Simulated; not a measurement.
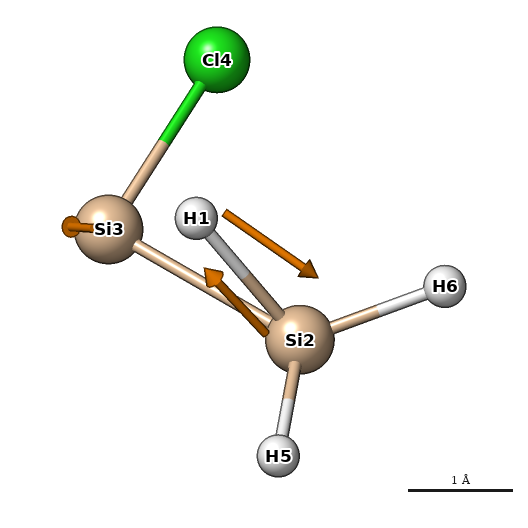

Arrows show the forces on the atoms, 2 Å of arrow for 1 eV/Å; forces under a tenth of the largest aren't drawn. Level of theory: PBE0-D4/def2-SVP.

> On which atom is the force largest, and how large is it?

On H1: 0.56 eV/Å.

> Along which bond is the force strongest?

H1–Si2, now 1.706 Å: the forces pull its atoms together, so a first step downhill shortens it.

List the force components in the frame of the picture (x right, y up, z towards the viewer), in eV/Å.

```json
{"atom": "H1", "Fx": "0.46", "Fy": "−0.32", "Fz": "0.04"}
{"atom": "Si2", "Fx": "−0.30", "Fy": "0.32", "Fz": "0.25"}
{"atom": "Si3", "Fx": "−0.15", "Fy": "0.01", "Fz": "−0.29"}
{"atom": "Cl4", "Fx": "−0.01", "Fy": "−0.02", "Fz": "0.02"}
{"atom": "H5", "Fx": "0.01", "Fy": "0.00", "Fz": "−0.01"}
{"atom": "H6", "Fx": "0.00", "Fy": "0.01", "Fz": "0.00"}
```

The PBE0-D4/def2-SVP run behind this (6 atoms in its input) took 25 s of wall time on 2 threads of Arm Neoverse V1. Command: `dft run in.yaml --threads 2 --pin off --events-out ev --progress --plain --max-ram 4352MiB`. The host was shared, and the program was a development build.
